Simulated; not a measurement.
**Single-point calculation of SrCo₃ (part 1 of 2)**

- system: SrCo₃ (Pm-3m, 4 atoms in the cell)
- method: DFT HSE06, scalar-relativistic, plane waves, PAW, spin-polarised (unnamed code)

The structure was built on a prototype by a generator; it need not be a known phase. Figures and captions count atoms from 1; the log counts them from 0 in places.

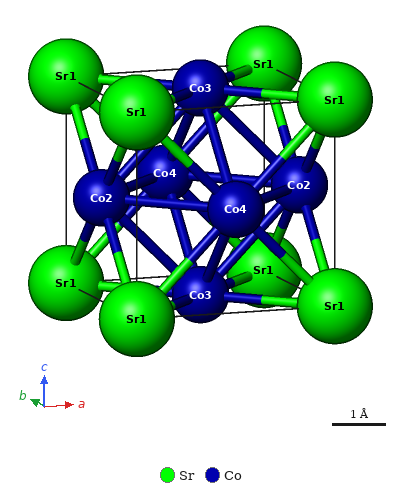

The structure (ball-and-stick view of the cell of the calculation, seen slightly off an axis; atoms are numbered from 1 in the order of the input). An atom can appear more than once, as a periodic image.

The input:
```yaml
crystal:
  lattice:
    - [4.0068273888, 0.0, 0.0]
    - [0.0, 4.0068273888, 0.0]
    - [0.0, 0.0, 4.0068273888]
  atoms:
    - { symbol: Sr, position: [0.0, 0.0, 0.0] }
    - { symbol: Co, position: [0.0, 0.5, 0.5], spin: 1.5 }
    - { symbol: Co, position: [0.5, 0.5, 0.0], spin: 1.5 }
    - { symbol: Co, position: [0.5, 0.0, 0.5], spin: 1.5 }
basis:
  ecutwfc: 420
  ecutrho_ratio: 4
kpoints:
  mp_grid: { grid: [6, 6, 6] }
hamiltonian:
  xc: hse06
scf:
  occupations: { method: gaussian, width: 0.05 }
output:
  forces: true
  stress: true
  eigenvalues: true
  populations: true
  write_density: true
  write_potential: true
  elf: true
  volumetric_format: npy
magnetization:
  spin_polarized: true
```

Launched with:
```bash
dft run input.yaml --threads 2 --pin off --max-ram 2662MiB --backend cpu --events-out ev --progress --plain --runs-dir out
```

What the program printed:
```
Warning: output.stress: scf.convergence.dr2_threshold = 1e-7 eV (the SCF's general default) is looser than the 4e-10 eV advised for a printed stress (1e-10 eV for each atom of the cell: 4). What an SCF threshold leaves in a stress goes as its square root, and in the free energy as the threshold itself, and one threshold admits the most on a small cell: of the crystals measured, under no hybrid functional and no lock of the moments, on runs that ended without the residual-converged pass, on stresses that held no estimate of that error, the worst erred by over 100 MPa in a component at 1e-7 eV an atom and by under 5 at 1e-10. Set scf.convergence.dr2_threshold to 4e-10 eV or tighter. The threshold is an SCF's pass mark: one that does not reach it within its budget of iterations ends unconverged, or closes short of it on a stop that the run arms, and scf.convergence.dr2_threshold's page says what that costs each kind of run
Warning: output.stress: scf.exx.energy_threshold = 1e-6 eV is looser than the 4e-8 eV advised for a stress under a hybrid functional (1e-8 eV for each atom of the cell: 4). Every SCF of the exchange loop can meet its threshold on dr2 while the loop round them stops early: no threshold on dr2 bounds what that leaves in the stress. Set scf.exx.energy_threshold to 4e-8 eV or tighter. The threshold is the loop's pass mark: a loop that does not reach it within its budget of cycles ends unconverged, and scf.exx.energy_threshold's page has the law
Engine: dft, aarch64-unknown-linux-gnu
Pseudopotentials: kind: paw
Pseudopotential: Sr, paw, valence charge 10, recommended cutoff 420 eV (normal), Sr.paw
Pseudopotential: Co, paw, valence charge 17, recommended cutoff 420 eV (normal), Co.paw
Functional definition: HSE06
  parameter a = 0.25
  parameter omega = 0.11/bohr
  exchange = pbe_x - a*pbe_x_sr(omega) + a*exact_x_sr(omega)
  correlation = pbe_c
Crystal: 4 atoms, lattice volume = 64.328 Å³
Basis set: ecut = 420 eV, 1237 PW (Γ), exchange–correlation on 54×54×54 points (8 copies of the dense FFT grid, shifted against one another)
Bands: 40, of which v1, the nominal top of the filled ones, is band 31 counted from 1 (30 counted from 0)
Symmetry: 48 space group operations
Space group: Pm-3m (ITA 221), of the structure as read, at distance tolerance 4.0e-5 Å
Magnetic group: BNS 221.92 (UNI 1594), of the structure as read, at distance tolerance 4.0e-5 Å
k-points: 20 of 216
Non-local potential: Sr, projectors of the file, l = 0: 3, l = 1: 2, l = 2: 2
Non-local potential: Co, projectors of the file, l = 0: 3, l = 1: 2, l = 2: 3, l = 3: 1
PAW form: soft (Blöchl's): semilocal exchange-correlation on the pseudo side does not see the compensation charge
PAW frozen core: Sr, regenerated for the run's functional, and the local potential with it (the file was generated under x = pbe(κ = 0.804, μ = 0.2195149727645171), c = pbe(β = 0.06672455060314922))
PAW frozen core: Co, regenerated for the run's functional, and the local potential with it (the file was generated under x = pbe(κ = 0.804, μ = 0.2195149727645171), c = pbe(β = 0.06672455060314922))
PAW one-centre angular grid: Sr, 110 points (default); XC on 64 Gauss nodes
PAW one-centre angular grid: Co, 590 points (default); XC on 64 Gauss nodes
Initial density: superposition of atomic densities (chi_scale 0.1, normalization cell, long waves kept (reshape's long-wave potential 0.00 eV rms))
Starting moments: Σ|m| = 4.5 μB on 3 of 4 sites
Initial wavefunctions: pseudopotential atomic-orbital guess
Functional: x = pbe(κ = 0.804, μ = 0.2195149727645171), c = pbe(β = 0.06672455060314922), warm-up for x = pbe(κ = 0.804, μ = 0.2195149727645171) + 0.25 (exact − pbe) at short range (hse, ω = 0.20786987370883472 Å⁻¹), c = pbe(β = 0.06672455060314922); HSE06 as pw.x's `hse` composes it (authors' and Libxc's form: `xc: wpbeh`)
iter 1 solved again at ethr=7.64e-3 eV; its pass at ethr=1.00e-1 eV (dr2=4.66e0 eV) is discarded
SCF iter   1: F=—  HF=-18919.473025 eV  |F-HF|=—  |Δ(HF+E_count)|=         —  Δρ=7.97e-2 (↑2.66e-2 ↓7.97e-2)  dr2=4.61e0  dr2_m=5.35e-1  M=4.527 μB ∫|m|=4.823 μB  β_m=1.00  ethr=7.64e-3  ⟨swp⟩=2.6  Hψ=8193  notcnv=0
preconditioner: auto → Kerker (q_TF=auto, 2.704 Å⁻¹)  [metal: Δε(μ)=0.022 eV  Ē_g=7.651 eV  σ=0.050 eV  W_gap=0.24  n_scr=18 (ndim 8)  ℏωp=27.4 eV  f_vac=0.000  D(μ)=9.96/eV (n_scr^D=170)]
spin=Collinear: Kerker preconditioning applied to the charge; magnetization (m = ρ↑ − ρ↓) channel mixes plain (no charge-response kernel on spin).
iter 2 solved again at ethr=7.45e-4 eV; its pass at ethr=7.56e-3 eV (dr2=4.54e-1 eV) is discarded
SCF iter   2: F=—  HF=-18918.985015 eV  |F-HF|=—  |Δ(HF+E_count)|=   4.88e-1  Δρ=2.06e-2 (↑1.75e-2 ↓2.06e-2)  dr2=4.95e-1  dr2_m=1.35e-2  M=4.420 μB ∫|m|=4.844 μB  β_m=0.30  ethr=7.45e-4  ⟨swp⟩=3.2  Hψ=6765  notcnv=0  defer=1
SCF iter   3: F=—  HF=-18919.039462 eV  |F-HF|=—  |Δ(HF+E_count)|=   5.44e-2  Δρ=1.49e-2 (↑1.07e-2 ↓1.49e-2)  dr2=2.90e-1  dr2_m=1.44e-2  M=4.445 μB ∫|m|=4.931 μB  β_m=1.00  ethr=7.45e-4  ⟨swp⟩=3.1  Hψ=3426  notcnv=0  defer=1
SCF iter   4: F=—  HF=-18919.078985 eV  |F-HF|=—  |Δ(HF+E_count)|=   3.95e-2  Δρ=1.43e-2 (↑5.54e-3 ↓1.43e-2)  dr2=6.13e-2  dr2_m=2.32e-2  M=4.443 μB ∫|m|=4.962 μB  β_m=1.00  ethr=4.75e-4  ⟨swp⟩=4.1  Hψ=4289  notcnv=0  defer=1
SCF iter   5: F=—  HF=-18919.108245 eV  |F-HF|=—  |Δ(HF+E_count)|=   2.93e-2  Δρ=1.04e-2 (↑4.80e-3 ↓1.04e-2)  dr2=5.52e-2  dr2_m=1.68e-2  M=4.441 μB ∫|m|=4.992 μB  β_m=1.00  ethr=1.00e-4  ⟨swp⟩=3.0  Hψ=3787  notcnv=0
SCF iter   6: F=—  HF=-18919.115567 eV  |F-HF|=—  |Δ(HF+E_count)|=   7.32e-3  Δρ=2.93e-3 (↑2.93e-3 ↓2.10e-3)  dr2=4.96e-3  dr2_m=5.91e-4  M=4.443 μB ∫|m|=5.012 μB  β_m=1.00  ethr=9.05e-5  ⟨swp⟩=3.3  Hψ=3945  notcnv=0
SCF iter   7: F=—  HF=-18919.131956 eV  |F-HF|=—  |Δ(HF+E_count)|=   1.64e-2  Δρ=2.05e-3 (↑7.98e-4 ↓2.05e-3)  dr2=1.43e-3  dr2_m=7.48e-4  M=4.444 μB ∫|m|=5.038 μB  β_m=1.00  ethr=8.13e-6  ⟨swp⟩=3.2  Hψ=3767  notcnv=0
SCF iter   8: F=—  HF=-18919.145143 eV  |F-HF|=—  |Δ(HF+E_count)|=   1.32e-2  Δρ=2.40e-3 (↑1.34e-3 ↓2.40e-3)  dr2=6.15e-3  dr2_m=2.14e-4  M=4.444 μB ∫|m|=5.060 μB  β_m=1.00  ethr=2.34e-6  ⟨swp⟩=4.0  Hψ=4052  notcnv=0
SCF iter   9: F=—  HF=-18919.150264 eV  |F-HF|=—  |Δ(HF+E_count)|=   5.12e-3  Δρ=1.89e-3 (↑7.07e-4 ↓1.89e-3)  dr2=2.05e-3  dr2_m=2.84e-4  M=4.444 μB ∫|m|=5.068 μB  β_m=0.30  ethr=2.34e-6  ⟨swp⟩=3.0  Hψ=3007  notcnv=0
Mixer restart at iter 9: flushing history
spin-set hold released at iteration 9 (site moments contracting): the magnetisation degrees of freedom join the quasi-Newton model from the next iteration; the mixer history was flushed
SCF iter  10: F=—  HF=-18919.154277 eV  |F-HF|=—  |Δ(HF+E_count)|=   4.01e-3  Δρ=1.72e-3 (↑2.68e-4 ↓1.72e-3)  dr2=8.53e-4  dr2_m=3.40e-4  M=4.444 μB ∫|m|=5.072 μB  β_m=0.65  ethr=2.34e-6  ⟨swp⟩=2.5  Hψ=2870  notcnv=0
SCF iter  11: F=—  HF=-18919.160781 eV  |F-HF|=—  |Δ(HF+E_count)|=   6.50e-3  Δρ=1.90e-3 (↑1.05e-3 ↓1.90e-3)  dr2=3.08e-3  dr2_m=2.02e-4  M=4.444 μB ∫|m|=5.094 μB  β_m=0.59  ethr=1.40e-6  ⟨swp⟩=4.0  Hψ=4329  notcnv=0
SCF iter  12: F=—  HF=-18919.160644 eV  |F-HF|=—  |Δ(HF+E_count)|=   1.37e-4  Δρ=1.00e-3 (↑8.60e-4 ↓1.00e-3)  dr2=9.02e-4  dr2_m=9.64e-5  M=4.444 μB ∫|m|=5.091 μB  β_m=0.75  ethr=1.40e-6  ⟨swp⟩=4.0  Hψ=4221  notcnv=0
SCF iter  13: F=—  HF=-18919.160768 eV  |F-HF|=—  |Δ(HF+E_count)|=   1.24e-4  Δρ=5.19e-4 (↑4.45e-4 ↓5.19e-4)  dr2=2.71e-4  dr2_m=1.81e-5  M=4.444 μB ∫|m|=5.093 μB  β_m=0.74  ethr=1.40e-6  ⟨swp⟩=2.1  Hψ=2831  notcnv=0  defer=2
SCF iter  14: F=—  HF=-18919.160762 eV  |F-HF|=—  |Δ(HF+E_count)|=   6.08e-6  Δρ=1.01e-4 (↑6.60e-5 ↓1.01e-4)  dr2=1.29e-5  dr2_m=7.19e-7  M=4.444 μB ∫|m|=5.095 μB  β_m=0.87  ethr=4.45e-7  ⟨swp⟩=3.2  Hψ=3206  notcnv=0  defer=1
SCF iter  15: F=—  HF=-18919.160765 eV  |F-HF|=—  |Δ(HF+E_count)|=   3.09e-6  Δρ=6.15e-5 (↑5.45e-5 ↓6.15e-5)  dr2=5.81e-6  dr2_m=2.07e-7  M=4.444 μB ∫|m|=5.095 μB  β_m=0.80  ethr=2.12e-8  ⟨swp⟩=3.6  Hψ=3455  notcnv=0  defer=1
SCF iter  16: F=—  HF=-18919.160765 eV  |F-HF|=—  |Δ(HF+E_count)|=   5.38e-7  Δρ=1.43e-5 (↑6.58e-6 ↓1.43e-5)  dr2=2.15e-7  dr2_m=3.73e-8  M=4.444 μB ∫|m|=5.095 μB  β_m=0.90  ethr=9.52e-9  ⟨swp⟩=3.0  Hψ=3039  notcnv=0  defer=1
SCF iter  17: F=—  HF=-18919.160765 eV  |F-HF|=—  |Δ(HF+E_count)|=   1.92e-8  Δρ=4.90e-6 (↑4.90e-6 ↓4.79e-6)  dr2=3.24e-8  dr2_m=1.96e-9  M=4.444 μB ∫|m|=5.095 μB  β_m=0.88  ethr=3.53e-10  ⟨swp⟩=4.0  Hψ=3789  notcnv=0  defer=1
SCF iter  18: F=—  HF=-18919.160765 eV  |F-HF|=—  |Δ(HF+E_count)|=   3.08e-9  Δρ=1.26e-6 (↑1.26e-6 ↓1.15e-6)  dr2=2.95e-9  dr2_m=1.80e-11  M=4.444 μB ∫|m|=5.095 μB  β_m=0.94  ethr=5.31e-11  ⟨swp⟩=3.0  Hψ=3143  notcnv=0  defer=1
SCF iter  19: F=-18919.160765 eV  HF=-18919.160765 eV  |F-HF|=1.46e-11  |Δ(HF+E_count)|=  7.28e-11  Δρ=2.06e-7 (↑2.06e-7 ↓1.48e-7)  dr2=6.24e-11  dr2_m=5.32e-12  M=4.444 μB ∫|m|=5.095 μB  ethr=4.84e-12  ⟨swp⟩=3.4  Hψ=3347  notcnv=0  defer=1
SCF 1 converged in 19 iterations: F = -18919.160765 eV  dr2 = 6.24e-11
  greatest PAW one-centre occupation: 1.002 electrons in one spin orbital (limit 2), on the Co atom at site 3 (counted from 0), in its partial waves of l = 1
Initial density: handed on by an earlier stage of this run
Starting moments: Σ|m| = 4.5 μB on 3 of 4 sites; this step starts from the density that it was given
Initial wavefunctions: those handed on with the density
Functional: x = pbe(κ = 0.804, μ = 0.2195149727645171) + 0.25 (exact − pbe) at short range (hse, ω = 0.20786987370883472 Å⁻¹), c = pbe(β = 0.06672455060314922); HSE06 as pw.x's `hse` composes it (authors' and Libxc's form: `xc: wpbeh`)
Exchange kernel: α = 0.2500, screened, ω = 0.2079 Å⁻¹, Wigner–Seitz truncation, v(0) = 1046.7799 eV·Å³, q-mesh 6×6×6, nearest image of the exchange supercell L = 24.04 Å, pair-density grid 20×20×20, without the augmentation charges, whose exchange is taken in its separable form by FFT convolution over the k-point mesh (sized by the pseudopotential files, 27×27×27 at the most), smooth part of the exact exchange by density-matrix convolution
Frozen-core exchange: fock
iter 1 solved again at ethr=5.63e-4 eV; its pass at ethr=1.00e-1 eV (dr2=3.43e-1 eV) is discarded
SCF iter   1: F=—  HF=-18915.447663 eV  |F-HF|=—  |Δ(HF+E_count)|=         —  Δρ=3.29e-2 (↑3.29e-2 ↓2.02e-2)  dr2=8.30e-1  dr2_m=2.92e-1  M=4.501 μB ∫|m|=5.818 μB  β_m=0.30  ethr=5.63e-4  ⟨swp⟩=3.2  Hψ=6727  notcnv=0
preconditioner: auto → Kerker (q_TF=auto, 2.704 Å⁻¹)  [metal: Δε(μ)=0.023 eV  Ē_g=9.772 eV  σ=0.050 eV  W_gap=0.26  n_scr=18 (ndim 8)  ℏωp=27.4 eV  f_vac=0.000  D(μ)=2.81/eV (n_scr^D=26)]
spin=Collinear: Kerker preconditioning applied to the charge; magnetization (m = ρ↑ − ρ↓) channel mixes plain (no charge-response kernel on spin).
SCF iter   2: F=—  HF=-18915.994352 eV  |F-HF|=—  |Δ(HF+E_count)|=   5.47e-1  Δρ=2.29e-2 (↑2.29e-2 ↓2.19e-2)  dr2=2.91e-1  dr2_m=2.34e-1  M=4.548 μB ∫|m|=5.979 μB  β_m=0.58  ethr=5.63e-4  ⟨swp⟩=2.7  Hψ=3337  notcnv=0
SCF iter   3: F=—  HF=-18916.430500 eV  |F-HF|=—  |Δ(HF+E_count)|=   4.36e-1  Δρ=1.29e-2 (↑1.29e-2 ↓1.07e-2)  dr2=1.48e-1  dr2_m=4.64e-2  M=4.444 μB ∫|m|=6.180 μB  β_m=0.76  ethr=1.62e-4  ⟨swp⟩=3.9  Hψ=4007  notcnv=0  defer=1
SCF iter   4: F=—  HF=-18916.640450 eV  |F-HF|=—  |Δ(HF+E_count)|=   2.10e-1  Δρ=9.20e-3 (↑6.27e-3 ↓9.20e-3)  dr2=7.38e-2  dr2_m=5.27e-3  M=4.444 μB ∫|m|=6.401 μB  β_m=0.75  ethr=1.32e-4  ⟨swp⟩=3.7  Hψ=4719  notcnv=0
SCF iter   5: F=—  HF=-18916.614241 eV  |F-HF|=—  |Δ(HF+E_count)|=   2.62e-2  Δρ=7.27e-3 (↑1.45e-3 ↓7.27e-3)  dr2=7.43e-2  dr2_m=6.61e-3  M=4.444 μB ∫|m|=6.307 μB  β_m=0.88  ethr=1.05e-4  ⟨swp⟩=3.1  Hψ=3762  notcnv=0
SCF iter   6: F=—  HF=-18916.690165 eV  |F-HF|=—  |Δ(HF+E_count)|=   7.59e-2  Δρ=1.01e-2 (↑1.25e-3 ↓1.01e-2)  dr2=7.64e-2  dr2_m=1.23e-2  M=4.444 μB ∫|m|=6.204 μB  β_m=0.44  ethr=2.77e-5  ⟨swp⟩=3.2  Hψ=3374  notcnv=0  defer=1
SCF iter   7: F=—  HF=-18916.728067 eV  |F-HF|=—  |Δ(HF+E_count)|=   3.79e-2  Δρ=9.10e-3 (↑9.94e-4 ↓9.10e-3)  dr2=7.22e-2  dr2_m=1.06e-2  M=4.444 μB ∫|m|=6.088 μB  β_m=0.13  ethr=2.77e-5  ⟨swp⟩=3.6  Hψ=3903  notcnv=0  defer=1
SCF iter   8: F=—  HF=-18916.770950 eV  |F-HF|=—  |Δ(HF+E_count)|=   4.29e-2  Δρ=4.05e-3 (↑3.35e-3 ↓4.05e-3)  dr2=7.18e-3  dr2_m=5.06e-3  M=4.444 μB ∫|m|=6.017 μB  β_m=0.59  ethr=2.77e-5  ⟨swp⟩=3.9  Hψ=4390  notcnv=0
SCF iter   9: F=-18916.738524 eV  HF=-18916.780447 eV  |F-HF|=4.19e-2  |Δ(HF+E_count)|=   9.50e-3  Δρ=8.89e-3 (↑3.15e-3 ↓8.89e-3)  dr2=6.02e-2  dr2_m=5.90e-3  M=4.488 μB ∫|m|=5.845 μB  ethr=5.91e-6  ⟨swp⟩=4.8  Hψ=5590  notcnv=0
SCF 2 stopped early in 9 iterations: F = -18916.738524 eV  dr2 = 6.02e-2
  greatest PAW one-centre occupation: 1.005 electrons in one spin orbital (limit 2), on the Co atom at site 3 (counted from 0), in its partial waves of l = 1
hybrid outer 1: dexx = +2.726e0 eV, tail = 1.74e-1 eV
Exchange kernel: α = 0.2500, screened, ω = 0.2079 Å⁻¹, Wigner–Seitz truncation, v(0) = 1046.7799 eV·Å³, q-mesh 6×6×6, nearest image of the exchange supercell L = 24.04 Å, pair-density grid 20×20×20, without the augmentation charges, whose exchange is taken in its separable form by FFT convolution over the k-point mesh (sized by the pseudopotential files, 27×27×27 at the most), smooth part of the exact exchange by density-matrix convolution
Frozen-core exchange: fock
```

The HSE06 single point behind this (4 atoms in its input) took 2.5 min on 2 threads of Arm Neoverse V2, with a peak memory of 2 GiB. The host was shared with other jobs. The unnamed code was a development build.
